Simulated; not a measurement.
# Calculations on HC$_{18}$F

Part 1: Relaxation

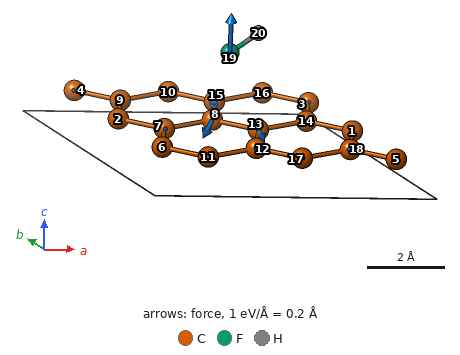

Starting geometry of a slab of composition HC₁₈F with the computed forces as blue arrows. A ball-and-stick model of the cell of the calculation, outlined in the plane, without the vacuum (origin shifted), seen slightly off an axis.

It is HF on graphene monolayer, set down by a guess. The run was meant to prepare an end point of a later path (dissociation) calculation, from a guessed geometry; whether the relaxed structure still is that end point isn't judged here.

Computed with DFT PBE, scalar-relativistic, plane waves, PAW. Settings: plane-wave cutoff 420 eV; k-point mesh 2 × 2 × 1; occupations gaussian; smearing width 0.02 eV; no spin polarisation; atoms relaxed in a fixed cell; force threshold 0.03 eV/Å; at most 60 steps.

Is this structure relaxed? If not, where do the atoms go?

It isn't relaxed: the largest force vector, on F19, is 5.52 eV/Å. The final displacements follow the starting forces only in part (cosine between the two patterns 0.35). Over 26 accepted moves (29 points after the start) the energy falls by 1.980 eV per cell of the calculation. Largest force component: 5.5 eV/Å at the start, 0.021 eV/Å at the end. The line search rejected the trial steps at points 8, 24 of the run, counted from 0. 1 step only repeated the SCF at the same geometry. The forces were under the threshold at step 13 (counted from 0), but the run went on from there. F19 moves most relative to the structure's centre: 2.95 Å at 64° to the normal (+c side). By element the largest moves are F 2.95 Å, H 1.78 Å, C 0.26 Å. The lattice vectors keep their values. Among the contacts that change: C10–C15 1.424 → 1.407 Å, C12–C17 1.424 → 1.438 Å.

Limits of the set-up: the periodic images lie only 7.4 Å apart, so the values are limited by the cell's size.

Part 2: Relaxation

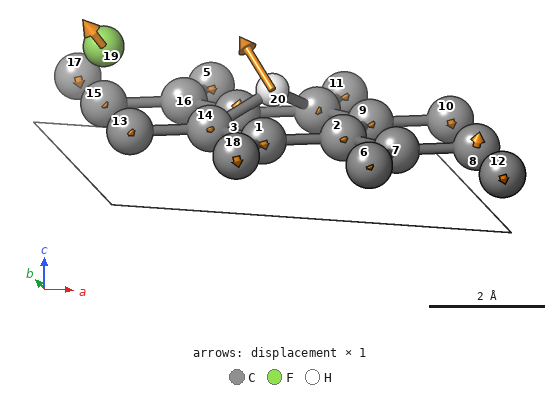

A relaxation of a slab of composition HC$_{18}$F. The starting structure is drawn; orange arrows show the displacements, at their true length.

Style: ball-and-stick. Shown: the cell of the calculation, outlined in the plane, without the vacuum (origin shifted), slightly off an axis.

It is HF on graphene monolayer, set down by a guess. The run was meant to prepare an end point of a later path (dissociation) calculation, from a guessed geometry; whether the relaxed structure still is that end point isn't judged here.

Computed with DFT PBE, scalar-relativistic, plane waves, PAW. (plane-wave cutoff 420 eV; k-point mesh 2 × 2 × 1; occupations gaussian; smearing width 0.02 eV; no spin polarisation; atoms relaxed in a fixed cell; force threshold 0.03 eV/Å; at most 60 steps)

What did the optimiser do to the structure, and how much energy did it gain?

The H atom moves most relative to the structure's centre: 1.22 Å at 47° to the normal (+c side). Largest moves by element: H 1.22 Å, F 0.65 Å, C 0.30 Å. The cell stays as it was. Among the contacts that change: C–H 1.375 → 2.059 Å, C–F 1.793 → 2.355 Å, C–F 1.365 → 1.507 Å, C–C 1.424 → 1.497 Å. Among the angles between lasting bonds that change: C–C–H 149.5° → 102.8°, C–C–H 64.5° → 102.9°, C–C–F 80.0° → 103.5°. Over 9 geometry steps the energy falls by 6.657 eV per cell of the calculation. The largest force component goes from 12 to 0.025 eV/Å. Cost: 38 s on 1 thread of Intel(R) Xeon(R) 6975P-C (Granite Rapids) (shared host), peak memory 0.72 GiB.

Limits of the set-up: the periodic images lie only 7.4 Å apart, so the values are limited by the cell's size.

Part 3: Path

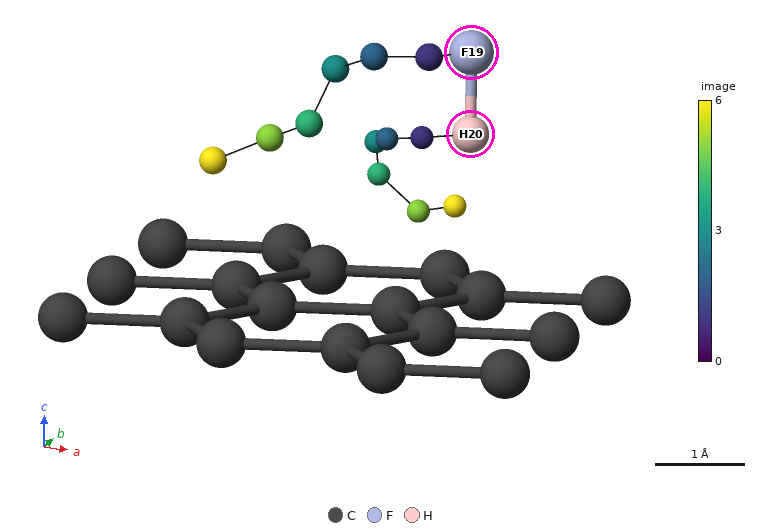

A search for the minimum-energy path of HF on graphene monolayer (20 atoms in the cell) by the nudged elastic band. Images are numbered from 0 (start) to 6 (end). The start is drawn whole; smaller spheres mark the moving atoms (F, H) in the later images, joined by lines and coloured by the number of the image. The picture is a ball-and-stick view of the simulation cell, with the vacuum cut short (origin moved), seen slightly off an axis. The atoms that move most are ringed. Bonds to atoms that aren't drawn are left out.

Theory: DFT PBE, scalar-relativistic, plane waves, PAW. Run with plane-wave cutoff 420 eV; k-point mesh 2 × 2 × 1; Gaussian smearing 0.02 eV; 5 movable images; climbing image; force threshold 0.05 eV/Å; iteration limit 59; starting path by image-dependent pair potential.

### What moves, how far, and at what cost in energy?

The F atom travels furthest, 3.30 Å from end to end, on a path that bends up to 0.47 Å away from the straight line. At the highest image its nearest neighbour (H) is 1.88 Å away, against 0.94 Å at the start, and the surrounding atoms stand up to 0.72 Å off the mean of their end positions. Breaking: F–H (0.94 → 2.83 Å). Forming: C–H (2.33 → 1.12 Å), C–F (4.64 → 1.51 Å). Forward barrier 2.82 eV, backward barrier 0.59 eV, with image 5 at the top; the reaction energy is +2.23 eV. The band converged in 25 iterations. The climbing image converged on the top of the path. A check of its curvatures didn't confirm a first-order saddle.

Limits of the set-up: the periodic images lie only 7.4 Å apart, so the values are limited by the cell's size.

Cost: 11 min on 1 thread of Intel(R) Xeon(R) 6975P-C (Granite Rapids), on a shared host, peak memory 1.1 GiB.
